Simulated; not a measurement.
# CoW: a trial structure relaxed

Aim: relax CoW from this start, CuPt (L1_1) type (R-3m, No. 166), and see where it ends.

Computed with an electronic-structure code (DFT PBE, scalar-relativistic, plane waves, PAW, unless a step's input says otherwise).

### 1 The structure to begin with

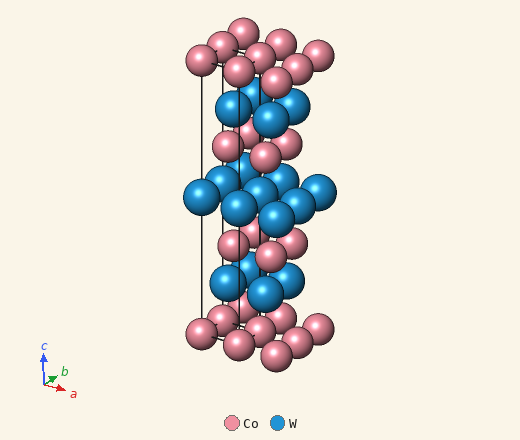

The starting structure, seen slightly off an axis (cobalt pink, tungsten blue). 2×2×1 cells are drawn. Atoms on the faces are drawn again on the opposite ones. The cell drawn here is the conventional one.

As a file:

```cif
data_structure
_symmetry_space_group_name_H-M 'P 1'
_symmetry_Int_Tables_number 1
_cell_length_a 4.4654
_cell_length_b 4.4654
_cell_length_c 4.4654
_cell_angle_alpha 34.334
_cell_angle_beta 34.334
_cell_angle_gamma 34.334
_cell_volume 25.26
loop_
_atom_site_label
_atom_site_type_symbol
_atom_site_fract_x
_atom_site_fract_y
_atom_site_fract_z
_atom_site_occupancy
Co1 Co 0.00000 0.00000 0.00000 1
W1 W 0.50000 0.50000 0.50000 1
```

### 2 A first look at the start

The input, input.yaml:

```yaml
crystal:
  lattice:
    - [1.3179944783, 0.7609444668, 4.1980564864]
    - [-1.3179944783, 0.7609444668, 4.1980564864]
    - [0.0, -1.5218889337, 4.1980564864]
  atoms:
    - { symbol: Co, position: [0.0, 0.0, 0.0], spin: 3.0 }
    - { symbol: W, position: [0.5, 0.5, 0.5] }
basis:
  ecutwfc: 420
kpoints:
  mp_grid: { grid: [6, 6, 6] }
hamiltonian:
  xc: pbe
scf:
  occupations: { method: gaussian, width: 0.1 }
  lower_state_search: "off"
output:
  forces: true
  stress: true
  eigenvalues: true
  populations: true
magnetization:
  spin_polarized: true
```

Started as:

```console
$ dft run input.yaml --threads 1 --pin off --max-ram 2560MiB --backend cpu --events-out ev --progress --plain --runs-dir out
```

Standard output, cut to the lines that bear on the results:

```text
[...]
SCF converged after 42 iterations
Magnetization: -0.0000 μB (15.5000 up, 15.5000 down)
Absolute magnetization: 0.0000 μB (∫|ρ↑−ρ↓|, with the PAW one-centre terms)
Spin contamination: 0.0000 ħ² per cell (⟨S²⟩ above its minimum at these occupations)
Per-site moments (μB) at R_I (Å): [(-2.9292960051329688e-6, 1.069486538673414), (-2.7266484060648653e-6, 1.069486538673414)]
Free energy (F): -15510.255720 eV
[...]
E sigma→0 (E₀):  -15510.248506 eV
Entropy (-TS):   -0.014429 eV (-7.215 meV/atom)
Fermi energy:    22.118010 eV
[...]
--- Forces (eV/Å), atoms counted from 1 ---
  atom   1  Co     0.00000000     0.00000000    -0.00000000
  atom   2  W      0.00000000     0.00000000    -0.00000000
[...]
--- Stress (GPa, compression-positive) ---
       21.878290       0.000000       0.000000
        0.000000      21.878290       0.000000
        0.000000       0.000000      20.983270
  P = ⅓ Tr σ = 21.5800 GPa (215.800 kbar)
--- Band table (eV; the first three rows and the last of 64) ---
  k-point 0 ↑: bands = ["-72.7680", "-51.5379", "-36.1147", "-35.9497", "-35.9497", "-15.9407", "-14.9259", "-14.9259", "12.7093", "16.4452", "20.4081", "20.4081", "20.4566", "20.4566", "20.6869", "22.6548", "22.6548", "22.8277", "26.4715", "26.4715", "32.4478"]
[...]
--- Löwdin populations: 2 sites ---
  site symbol       q [e]    m [muB]
     0     Co     16.7190    -0.0000
     1      W     13.9709    -0.0000
  spilling = 0.010003 (of n_electrons = 31.000000)
```

It took 8.2 s on 1 thread of Intel Xeon Platinum 8488C (Sapphire Rapids), shared host; peak memory 0.34 GiB.

By site:

| atom | Löwdin electrons |
| --- | --- |
| Co1 | 16.72 |
| W2 | 13.97 |

The Löwdin counts miss 0.31 of the 31 electrons, which the atomic orbitals do not span, so they are no charges.

Read-out: pressure 21.6 GPa, largest force 0.00 eV/Å, gap on this mesh none (metal). With stress or forces this large, a rough relaxation on a coarse mesh goes ahead of the careful one.

### 3 Coarse relaxation

Changes to input.yaml since step 2:

```diff
@@ -6,3 +6,3 @@
   atoms:
-    - { symbol: Co, position: [0.0, 0.0, 0.0], spin: 3.0 }
+    - { symbol: Co, position: [0.0, 0.0, 0.0] }
     - { symbol: W, position: [0.5, 0.5, 0.5] }
@@ -21,4 +21,6 @@
   eigenvalues: true
-  populations: true
-magnetization:
-  spin_polarized: true
+relax:
+  adjacent_minimum: "off"
+  f_tol: 0.04
+  max_steps: 70
+  cell: { stress_tol: 0.4 }
```

Started as:

```console
$ dft run input.yaml --threads 1 --pin off --max-ram 2560MiB --backend cpu --events-out ev --progress --plain --runs-dir out
```

Standard output:

```text
Warning: RAYON_NUM_THREADS=1 ignored (pool sized by the plan → 1); use --threads N
basis.fft_grid_basis auto: the FFT boxes are laid along the combinations [[1, 0, -1], [0, 1, -1], [0, 0, 1]] of the cell's own vectors, 2.636, 2.636 and 4.465 Å long. The dense box has 18×18×30 points. Along the cell's own vectors, as sized, it would have 30×30×30, 2.78 times as many. Of the 12 symmetry operations that the crystal satisfies within crystal.symmetry.tolerance (time reversal apart; of a slab, those that keep its plane) the dense box along the cell's own vectors carries 12, and the one as laid loses 8 of those. basis.fft_grid_basis: typed keeps the cell's own vectors: state it where this run's energies or levels are differenced outside the engine with another run's, or held beside a run that keeps those vectors.
Engine: dft, x86_64-unknown-linux-gnu
Pseudopotentials: kind: paw
Pseudopotential: Co, paw, valence charge 17, recommended cutoff 420 eV (normal), Co.paw
Pseudopotential: W, paw, valence charge 14, recommended cutoff 420 eV (normal), W.paw
Functional definition: PBE
  parameter kappa = 0.804
  parameter beta = 0.06672455060314922
  exchange = pbe_x(kappa = kappa, mu = beta*pi^2/3)
  correlation = pbe_c(beta = beta)
Crystal: 2 atoms, lattice volume = 25.262 Å³
Basis set: ecut = 420 eV, 501 PW (Γ), FFT grids on a1−a3, a2−a3, a3, exchange–correlation on 36×36×60 points (8 copies of the dense FFT grid, shifted against one another)
Bands: 20, of which v1, the nominal top of the filled ones, is band 16 counted from 1 (15 counted from 0)
Symmetry: 12 space group operations
Space group: R-3m (ITA 166), of the structure as read, at distance tolerance 2.9e-5 Å
k-points: 32 of 216
Non-local potential: Co, projectors of the file, l = 0: 3, l = 1: 2, l = 2: 3, l = 3: 1
Non-local potential: W, projectors of the file, l = 0: 3, l = 1: 2, l = 2: 2, l = 3: 1
PAW form: soft (Blöchl's): semilocal exchange-correlation on the pseudo side does not see the compensation charge
PAW one-centre angular grid: Co, 590 points (default); XC on 64 Gauss nodes
PAW one-centre angular grid: W, 590 points (default); XC on 64 Gauss nodes
Initial density: superposition of atomic densities (neutral atoms: chi_scale 0, normalization atom), corrected by the library's trained network
Initial wavefunctions: pseudopotential atomic-orbital guess
Functional: x = pbe(κ = 0.804, μ = 0.2195149727645171), c = pbe(β = 0.06672455060314922)
SCF iter   1: F=—  HF=-15510.260526 eV  |F-HF|=—  |Δ(HF+E_count)|=         —  Δρ=1.71e-2  dr2=4.00e-2  ethr=1.77e-3  ⟨swp⟩=4.3  Hψ=2487  notcnv=0
preconditioner: auto → none  [insulator: Δε(μ)=0.121 eV  Ē_g=6.012 eV  σ=0.100 eV  W_gap=0.58  n_scr=8 (ndim 8)  ℏωp=28.6 eV  f_vac=0.000  D(μ)=2.31/eV (n_scr^D=28)  ε∞_Penn≈23.7]
SCF iter   2: F=—  HF=-15510.256109 eV  |F-HF|=—  |Δ(HF+E_count)|=   4.42e-3  Δρ=5.79e-3  dr2=5.18e-3  ethr=1.29e-4  ⟨swp⟩=1.0  Hψ=897  notcnv=0
SCF iter   3: F=—  HF=-15510.255748 eV  |F-HF|=—  |Δ(HF+E_count)|=   3.61e-4  Δρ=8.72e-4  dr2=7.77e-5  ethr=1.67e-5  ⟨swp⟩=1.0  Hψ=633  notcnv=0  defer=1
SCF iter   4: F=—  HF=-15510.255723 eV  |F-HF|=—  |Δ(HF+E_count)|=   2.47e-5  Δρ=2.84e-4  dr2=1.18e-5  ethr=2.51e-7  ⟨swp⟩=2.4  Hψ=1045  notcnv=0  defer=1
SCF iter   5: F=—  HF=-15510.255720 eV  |F-HF|=—  |Δ(HF+E_count)|=   2.98e-6  Δρ=7.71e-5  dr2=6.91e-7  ethr=3.80e-8  ⟨swp⟩=2.2  Hψ=945  notcnv=0  defer=1
SCF iter   6: F=-15510.255720 eV  HF=-15510.255720 eV  |F-HF|=4.95e-9  |Δ(HF+E_count)|=   9.16e-8  Δρ=1.05e-5  dr2=8.14e-9  ethr=3.23e-10  ⟨swp⟩=6.0  Hψ=2751  notcnv=0
SCF 1 converged in 6 iterations: F = -15510.255720 eV  dr2 = 8.14e-9
relax step   1: F+E_penalty+E_count = -15510.25572027 eV  Δ(F+E_penalty+E_count) = +0.000e0 eV  max|allowed force component| = 8.415e-29 eV/Å  Δτ_max = 0.0000 Å  P = +21.580 GPa  Ω = 25.262 Å³  (6 SCF iters, dr2 threshold 1.00e-7 eV, accepted)
Crystal: 2 atoms, lattice volume = 27.888 Å³
Basis set: ecut = 420 eV, 549 PW (Γ), FFT grids on a1−a3, a2−a3, a3, exchange–correlation on 36×36×60 points (8 copies of the dense FFT grid, shifted against one another)
Initial density: handed on by an earlier stage of this run
Initial wavefunctions: those handed on with the density
iter 1 solved again at ethr=3.60e-5 eV; its pass at ethr=3.10e-3 eV (dr2=1.12e-2 eV) is discarded
SCF iter   1: F=—  HF=-15510.362144 eV  |F-HF|=—  |Δ(HF+E_count)|=         —  Δρ=8.01e-3  dr2=1.20e-2  ethr=3.60e-5  ⟨swp⟩=2.0  Hψ=3659  notcnv=0
preconditioner: auto → none  [metal: Δε(μ)=0.049 eV  Ē_g=5.338 eV  σ=0.100 eV  W_gap=0.26  n_scr=8 (ndim 8)  ℏωp=27.2 eV  f_vac=0.000  D(μ)=2.09/eV (n_scr^D=28)]
SCF iter   2: F=—  HF=-15510.358996 eV  |F-HF|=—  |Δ(HF+E_count)|=   3.15e-3  Δρ=3.14e-3  dr2=1.79e-3  ethr=3.60e-5  ⟨swp⟩=2.0  Hψ=896  notcnv=0
SCF iter   3: F=—  HF=-15510.358942 eV  |F-HF|=—  |Δ(HF+E_count)|=   5.37e-5  Δρ=1.47e-3  dr2=5.17e-4  ethr=5.79e-6  ⟨swp⟩=1.0  Hψ=640  notcnv=0
SCF iter   4: F=—  HF=-15510.358969 eV  |F-HF|=—  |Δ(HF+E_count)|=   2.69e-5  Δρ=4.73e-4  dr2=3.60e-5  ethr=1.67e-6  ⟨swp⟩=1.8  Hψ=1007  notcnv=0
SCF iter   5: F=—  HF=-15510.358920 eV  |F-HF|=—  |Δ(HF+E_count)|=   4.91e-5  Δρ=7.37e-5  dr2=5.78e-7  ethr=1.16e-7  ⟨swp⟩=2.1  Hψ=819  notcnv=0
SCF iter   6: F=-15510.358920 eV  HF=-15510.358920 eV  |F-HF|=4.47e-9  |Δ(HF+E_count)|=   1.55e-7  Δρ=1.26e-5  dr2=7.88e-9  ethr=6.45e-10  ⟨swp⟩=5.8  Hψ=2893  notcnv=0
SCF 2 converged in 6 iterations: F = -15510.358920 eV  dr2 = 7.88e-9
relax step   2: F+E_penalty+E_count = -15510.35891998 eV  Δ(F+E_penalty+E_count) = -1.032e-1 eV  max|allowed force component| = 2.104e-30 eV/Å  Δτ_max = 0.0000 Å  P = -6.596 GPa  Ω = 27.888 Å³  energy of the carried Pulay correction = -1.881e-3 eV  (6 SCF iters, dr2 threshold 2.00e-7 eV, accepted)
Crystal: 2 atoms, lattice volume = 27.225 Å³
Basis set: ecut = 420 eV, 537 PW (Γ), FFT grids on a1−a3, a2−a3, a3, exchange–correlation on 36×36×60 points (8 copies of the dense FFT grid, shifted against one another)
iter 1 solved again at ethr=2.62e-6 eV; its pass at ethr=3.10e-3 eV (dr2=8.13e-4 eV) is discarded
SCF iter   1: F=—  HF=-15510.375297 eV  |F-HF|=—  |Δ(HF+E_count)|=         —  Δρ=2.35e-3  dr2=8.63e-4  ethr=2.62e-6  ⟨swp⟩=2.3  Hψ=3576  notcnv=0
preconditioner: auto → none  [metal: Δε(μ)=0.099 eV  Ē_g=5.506 eV  σ=0.100 eV  W_gap=0.48  n_scr=8 (ndim 8)  ℏωp=27.6 eV  f_vac=0.000  D(μ)=2.08/eV (n_scr^D=28)]
SCF iter   2: F=—  HF=-15510.375079 eV  |F-HF|=—  |Δ(HF+E_count)|=   2.18e-4  Δρ=6.03e-4  dr2=5.57e-5  ethr=2.62e-6  ⟨swp⟩=2.1  Hψ=884  notcnv=0
SCF iter   3: F=—  HF=-15510.375048 eV  |F-HF|=—  |Δ(HF+E_count)|=   3.17e-5  Δρ=2.77e-4  dr2=1.68e-5  ethr=1.80e-7  ⟨swp⟩=2.2  Hψ=841  notcnv=0
SCF iter   4: F=—  HF=-15510.375048 eV  |F-HF|=—  |Δ(HF+E_count)|=   8.39e-8  Δρ=1.16e-4  dr2=2.23e-6  ethr=5.43e-8  ⟨swp⟩=2.8  Hψ=1086  notcnv=0
iter 5 did not close the SCF: its close was put off for the readings that it lacked (scf_convergence_deferred on its scf_iter line)
SCF iter   5: F=-15510.375048 eV  HF=-15510.375048 eV  |F-HF|=5.76e-8  |Δ(HF+E_count)|=   5.18e-8  Δρ=2.17e-5  dr2=6.77e-8  ethr=7.20e-9  ⟨swp⟩=1.8  Hψ=777  notcnv=0
SCF iter   6: F=-15510.375048 eV  HF=-15510.375048 eV  |F-HF|=1.02e-10  |Δ(HF+E_count)|=   1.32e-8  Δρ=2.58e-6  dr2=5.84e-10  ethr=2.18e-10  ⟨swp⟩=2.9  Hψ=2225  notcnv=0
SCF 3 converged in 6 iterations: F = -15510.375048 eV  dr2 = 5.84e-10
relax step   3: F+E_penalty+E_count = -15510.37504761 eV  Δ(F+E_penalty+E_count) = -1.613e-2 eV  max|allowed force component| = 1.473e-29 eV/Å  Δτ_max = 0.0000 Å  P = -0.637 GPa  Ω = 27.225 Å³  energy of the carried Pulay correction = -1.423e-3 eV  (6 SCF iters, dr2 threshold 2.00e-7 eV, accepted)
Crystal: 2 atoms, lattice volume = 27.155 Å³
iter 1 solved again at ethr=2.49e-8 eV; its pass at ethr=3.10e-3 eV (dr2=7.73e-6 eV) is discarded
SCF iter   1: F=—  HF=-15510.375264 eV  |F-HF|=—  |Δ(HF+E_count)|=         —  Δρ=2.56e-4  dr2=9.96e-6  ethr=2.49e-8  ⟨swp⟩=3.2  Hψ=3682  notcnv=0
preconditioner: auto → none  [metal: Δε(μ)=0.092 eV  Ē_g=5.520 eV  σ=0.100 eV  W_gap=0.46  n_scr=8 (ndim 8)  ℏωp=27.6 eV  f_vac=0.000  D(μ)=2.14/eV (n_scr^D=28)]
SCF iter   2: F=—  HF=-15510.375236 eV  |F-HF|=—  |Δ(HF+E_count)|=   2.83e-5  Δρ=6.41e-5  dr2=5.94e-7  ethr=2.49e-8  ⟨swp⟩=2.2  Hψ=953  notcnv=0
iter 3 did not close the SCF: its close was put off for the readings that it lacked (scf_convergence_deferred on its scf_iter line)
SCF iter   3: F=-15510.375235 eV  HF=-15510.375236 eV  |F-HF|=9.30e-8  |Δ(HF+E_count)|=   7.29e-8  Δρ=2.88e-5  dr2=1.65e-7  ethr=1.91e-9  ⟨swp⟩=2.1  Hψ=817  notcnv=0
iter 4 did not close the SCF: its close was put off for the readings that it lacked (scf_convergence_deferred on its scf_iter line)
SCF iter   4: F=-15510.375236 eV  HF=-15510.375236 eV  |F-HF|=1.47e-8  |Δ(HF+E_count)|=   8.65e-9  Δρ=1.18e-5  dr2=2.28e-8  ethr=5.32e-10  ⟨swp⟩=2.2  Hψ=892  notcnv=0
iter 5 did not close the SCF: its close was put off for the readings that it lacked (scf_convergence_deferred on its scf_iter line)
SCF iter   5: F=-15510.375236 eV  HF=-15510.375236 eV  |F-HF|=7.04e-10  |Δ(HF+E_count)|=  5.68e-10  Δρ=2.42e-6  dr2=7.84e-10  ethr=7.36e-11  ⟨swp⟩=2.1  Hψ=827  notcnv=0
SCF iter   6: F=-15510.375236 eV  HF=-15510.375236 eV  |F-HF|=7.28e-12  |Δ(HF+E_count)|=  1.82e-10  Δρ=2.77e-7  dr2=6.75e-12  ethr=2.53e-12  ⟨swp⟩=1.4  Hψ=1500  notcnv=0
SCF 4 converged in 6 iterations: F = -15510.375236 eV  dr2 = 6.75e-12
relax step   4: F+E_penalty+E_count = -15510.37523554 eV  Δ(F+E_penalty+E_count) = -1.879e-4 eV  max|allowed force component| = 6.732e-29 eV/Å  Δτ_max = 0.0000 Å  P = +0.026 GPa  Ω = 27.155 Å³  energy of the carried Pulay correction = -1.374e-3 eV  (6 SCF iters, dr2 threshold 2.00e-7 eV, accepted)
Basis set: ecut = 420 eV, 537 PW (Γ), FFT grids on a1−a3, a2−a3, a3, exchange–correlation on 40×40×64 points (8 copies of the dense FFT grid, shifted against one another)
Initial wavefunctions: pseudopotential atomic-orbital guess (no wavefunctions were taken with the density)
iter 1 solved again at ethr=6.21e-8 eV; its pass at ethr=3.10e-3 eV (dr2=1.92e-5 eV) is discarded
SCF iter   1: F=—  HF=-15510.376714 eV  |F-HF|=—  |Δ(HF+E_count)|=         —  Δρ=1.00e-3  dr2=1.03e-5  ethr=6.21e-8  ⟨swp⟩=3.4  Hψ=4381  notcnv=0
preconditioner: auto → none  [metal: Δε(μ)=0.091 eV  Ē_g=5.519 eV  σ=0.100 eV  W_gap=0.46  n_scr=8 (ndim 8)  ℏωp=27.6 eV  f_vac=0.000  D(μ)=2.14/eV (n_scr^D=28)]
SCF iter   2: F=—  HF=-15510.377044 eV  |F-HF|=—  |Δ(HF+E_count)|=   3.29e-4  Δρ=5.26e-4  dr2=5.31e-6  ethr=3.34e-8  ⟨swp⟩=2.3  Hψ=948  notcnv=0
SCF iter   3: F=—  HF=-15510.377169 eV  |F-HF|=—  |Δ(HF+E_count)|=   1.25e-4  Δρ=1.11e-4  dr2=1.82e-6  ethr=1.71e-8  ⟨swp⟩=2.0  Hψ=1051  notcnv=0
SCF iter   4: F=—  HF=-15510.377163 eV  |F-HF|=—  |Δ(HF+E_count)|=   6.28e-6  Δρ=1.41e-5  dr2=1.18e-8  ethr=5.88e-9  ⟨swp⟩=2.0  Hψ=869  notcnv=0
SCF iter   5: F=—  HF=-15510.377163 eV  |F-HF|=—  |Δ(HF+E_count)|=   6.66e-8  Δρ=5.49e-6  dr2=2.58e-9  ethr=3.81e-11  ⟨swp⟩=2.3  Hψ=1002  notcnv=0
SCF iter   6: F=-15510.377163 eV  HF=-15510.377163 eV  |F-HF|=7.28e-12  |Δ(HF+E_count)|=   9.17e-9  Δρ=7.69e-7  dr2=7.17e-11  ethr=4.13e-12  ⟨swp⟩=4.2  Hψ=2050  notcnv=0
SCF 5 converged in 6 iterations: F = -15510.377163 eV  dr2 = 7.17e-11
relax step   5: F+E_penalty+E_count = -15510.37716263 eV  Δ(F+E_penalty+E_count) = -1.927e-3 eV  max|allowed force component| = 3.366e-29 eV/Å  Δτ_max = 0.0000 Å  P = +0.156 GPa  Ω = 27.155 Å³  stress off target by 1.59e-1 GPa  SCF on the basis re-selected at this cell (its energy is not comparable with the rows above)  (6 SCF iters)
basis re-selected at this cell: Δ(F+E_penalty+E_count) = -1.927e-3 eV, ΔP = +0.130 GPa vs the last step (what re-selecting the basis moved, of the pressure what is left beyond the Pulay correction that the steps carried, after the strain that the cell walked since its last selection, with what the two solves' SCF thresholds leave and, on support functions, any second-order correction that the steps lacked; it is no measure of the basis error at this ecutwfc). The dense FFT grid was sized anew with the basis: this SCF ran on 20×20×32 points, the steps before it on 18×18×30, so part of this shift can come from that change (see relax.cell in the input reference). This SCF's stress stands 1.59e-1 GPa from its target on what of the cell is left free (relax.cell.stress_tol is 4.00e-1 GPa) and its largest allowed force component is 3.37e-29 eV/Å (relax.f_tol is 4.00e-2 eV/Å): within both
SCF converged after 6 iterations
Free energy (F): -15510.377163 eV
Harris-Foulkes:  -15510.377163 eV  (|F-HF|=7.28e-12)
Internal energy: -15510.366466 eV  (E = F + TS)
E sigma→0 (E₀):  -15510.371815 eV
Entropy (-TS):   -0.010696 eV (-5.348 meV/atom)
Fermi energy:    20.289770 eV
--- Per-component energies (eV) ---
  E_band       = -320.716821
  E_kinetic    = 904.486311
  E_local      = -3701.975755  (includes V_loc(G=0)·N_el)
  E_nonlocal   = 454.118182
  E_hartree    = 1539.505278
  E_xc         = -425.919706
  E_vxc        = -443.965362  (∫ρ·V_xc dr)
  E_paw        = -10076.872984  (= ΣΔE_a)
  E_vpaw       = -612.390214  (= ΣTr[D̂ρ^β])
  E_aug_tail   = 0.000019  (compensation charges beyond the density's cutoff)
  E_ewald      = -4203.707812
  E_smearing   = -0.010696  (= −TS)
  E_closure    = 0.000000  (closes the sum)
  Σ components = -15510.377163   (vs F -15510.377163, Δ=0.00e0)
--- Forces (eV/Å), atoms counted from 1 ---
  atom   1  Co    -0.00000000    -0.00000000    -0.00000000
  atom   2  W     -0.00000000     0.00000000    -0.00000000
  max |Σ_I F_I| component: 2.02e-28 eV/Å
--- Stress (GPa, compression-positive) ---
        0.158737       0.000000      -0.000000
        0.000000       0.158737       0.000000
       -0.000000       0.000000       0.151001
  P = ⅓ Tr σ = 0.1562 GPa (1.562 kbar)
--- Band table (eV; the first three rows and the last of 32) ---
  k-point 0: bands = ["-74.4946", "-53.4164", "-37.8356", "-37.6871", "-37.6871", "-17.7789", "-16.9363", "-16.9363", "11.3099", "15.0872", "18.7724", "18.7724", "18.8152", "18.8152", "19.0423", "20.8422", "20.8422", "20.9256", "24.2740", "24.2740"]
  k-point 1: bands = ["-74.4917", "-53.3814", "-37.8318", "-37.7127", "-37.6935", "-17.7260", "-17.3197", "-17.0231", "12.3991", "15.9483", "18.0974", "18.4070", "19.0223", "19.1639", "19.1898", "19.5303", "20.4152", "21.6510", "23.7220", "25.9326"]
  k-point 2: bands = ["-74.4857", "-53.3109", "-37.8243", "-37.7635", "-37.7063", "-18.0398", "-17.6185", "-17.1926", "14.5802", "16.5422", "17.1236", "17.9851", "18.6052", "19.0192", "19.2776", "19.8947", "21.6022", "22.6350", "24.3847", "27.1651"]
  k-point 31: bands = ["-74.4946", "-53.4168", "-37.8328", "-37.6871", "-37.6871", "-17.7981", "-16.9369", "-16.9369", "12.8474", "14.5839", "18.4038", "18.5116", "18.9814", "18.9814", "19.6294", "19.6294", "19.9744", "19.9744", "23.6771", "23.6771"]
--- Relaxed structure (4 steps of the walk, 4 accepted, 1 SCFs on fresh bases) ---
  F+E_penalty+E_count = -15510.37716263 eV   max|allowed force component| = 3.366e-29 eV/Å   (the final SCF, on the basis selected at the relaxed cell)
  cell:  # Å, volume = 27.1553 Å³
    - [1.3516249186018994, 0.7803610105811777, 4.2909280424555725]
    - [-1.3516249186018994, 0.7803610105811777, 4.2909280424555725]
    - [1.8340822189122268e-34, -1.5607220212134605, 4.290928042446278]
  atoms:
    - { symbol: Co, position: [6.5034033157418445e-34, 6.564289064762456e-34, 6.533846190037492e-34] }
    - { symbol: W, position: [0.4999999999999999, 0.4999999999999999, 0.4999999999999999] }
```

Run time: 7.7 s. Hardware: 1 thread of Intel Xeon Platinum 8488C (Sapphire Rapids), shared host; peak memory 0.35 GiB.

Relaxation path:

```
step  energy from step 1 (eV/cell)  largest force component (eV/Å)  pressure (GPa)  volume (Å³)
   1                        0.0000                          0.0000           21.58        25.26
   2                       -0.1032                          0.0000           -6.60        27.89
   3                       -0.1193                          0.0000           -0.64        27.22
   4                       -0.1195                          0.0000            0.03        27.16
   5                       -0.1214                          0.0000            0.16        27.16
```

Step 1 is the start. Step 5 repeats the geometry before it on a plane-wave basis chosen anew for that cell, so its energy need not be comparable with the rows above.

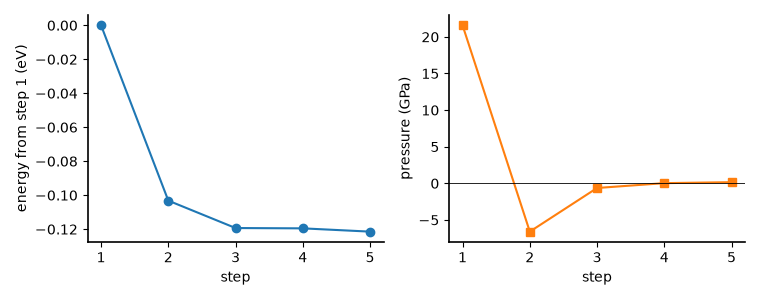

Energy and pressure along the relaxation.

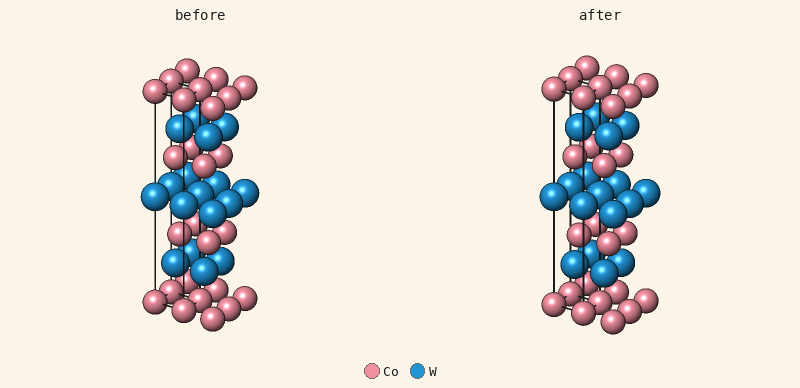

Before and after, at one scale.

Lengths and angles in the start's conventional setting:

|  | before | after | change |
| --- | --- | --- | --- |
| a (Å) | 2.636 | 2.703 | +2.6 % |
| b (Å) | 2.636 | 2.703 | +2.6 % |
| c (Å) | 12.594 | 12.873 | +2.2 % |
| volume (Å³/atom) | 12.63 | 13.58 | +7.5 % |
| shortest distance (Å) | 2.593 | 2.653 | +2.3 % |
| space group (0.01 Å) | R-3m | R-3m | same |

Forces and stress were held to the start's 12 operations: a distortion of lower symmetry was not tested.

(Continued in part 2 of 2.)
